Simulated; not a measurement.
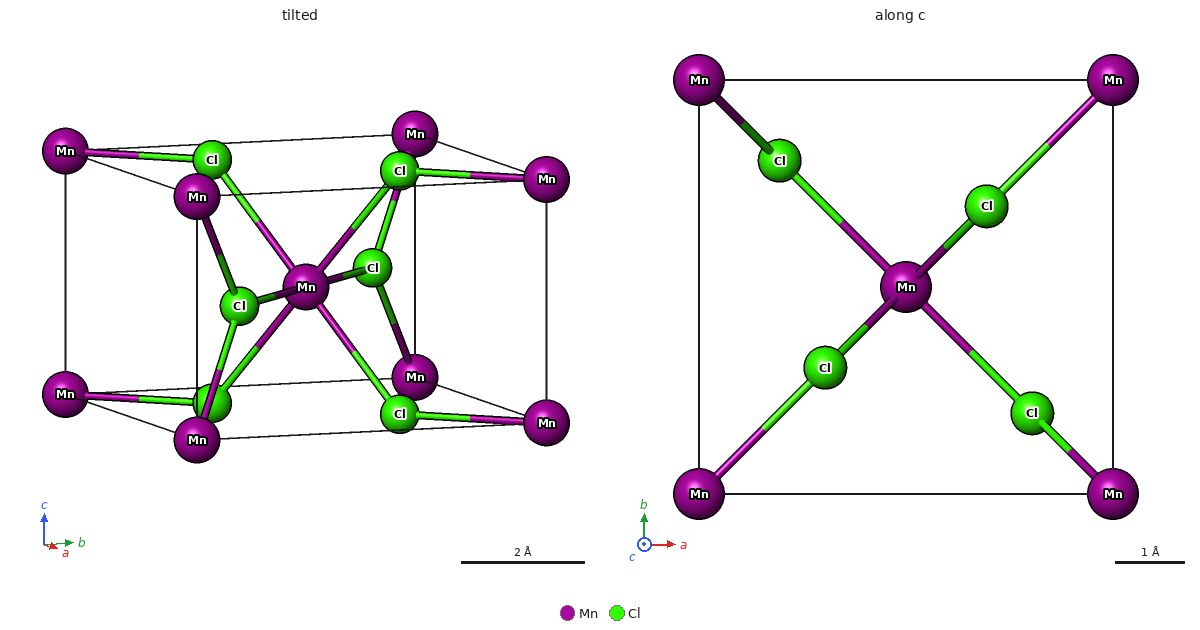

This ball-and-stick model is shown slightly off an axis and along the c axis. Thin lines show the conventional unit cell, with boundary atoms drawn in all their periodic places. Cell: a = 6.09 Å, b = 6.09 Å, c = 4.00 Å, α = 90.00°, β = 90.00°, γ = 90.00°.

The initial geometry was a generated cell, made by putting these elements into a known structure type (the compound may or may not exist in this form). The atoms were relaxed in a fixed cell with the program, DFT, PAW plane waves, PBE.

Q: Caption:

A: Its composition is MnCl$_{2}$. The symmetry is that of P4_2/mnm (No. 136), on a primitive tetragonal lattice. In terms of structure types, this is rutile. With Z = 2, the cell contains 2 Mn, 4 Cl. Mn is coordinated by six Cl in a distorted octahedral arrangement at about 2.6 Å. The coordination shell of Cl holds three Mn at about 2.6 Å. The bonds build a three-dimensional framework.

Method used: DFT, PAW plane waves, PBE. It ran with E_cut = 420 eV, k-grid 4×4×6, Fermi-Dirac smearing of 0.04 eV, collinear spins.

Q: Which atoms carry magnetic moments in this run, and how do they order?

A: The state reached is antiferromagnetic. Sizes: Mn 4.4 μB; net moment 0.0 μB in the run's cell of 6 atoms.

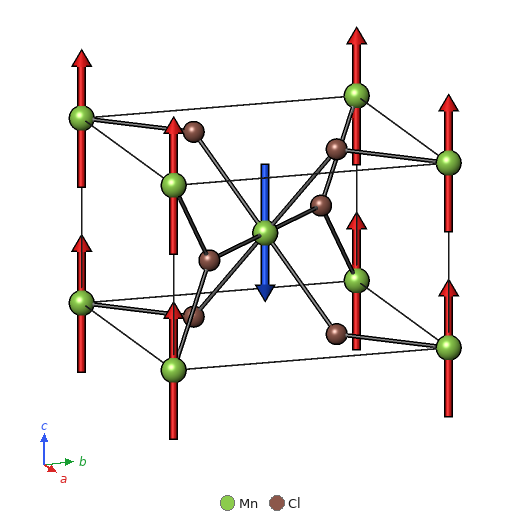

Site moments above 0.25 μB as arrows, small induced ones on non-metal atoms left out (red along the largest or up, blue against, purple across). The run's cell of 6 atoms is drawn.

Q: What is the electronic character?

A: A semiconductor at this level, with a gap of 2.18 eV on the k-mesh.

Q: How charged are the atoms, by the Bader scheme?

A: Mn +1.37 e; Cl -0.69 e.

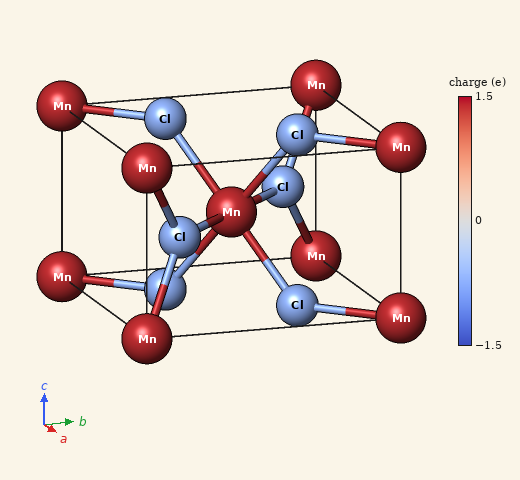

The atoms coloured by those charges. The run's cell of 6 atoms is drawn.

Q: Is the structure in equilibrium?

A: No. The largest force is 0.04 eV/Å, on Cl. The pressure is -3.5 GPa, so the cell would contract. The stress isn't hydrostatic: its largest component is 5.1 GPa.

Run time: the run behind this (6 atoms in its input) needed 43 s of wall time on 2 threads of Arm Neoverse V1, with a peak memory of 0.59 GiB. Command: `dft run input.yaml --threads 2 --pin off --max-ram 4096MiB --backend cpu --events-out ev --progress --plain --runs-dir out`. The host was shared, so the time is rough. The program was a development build.
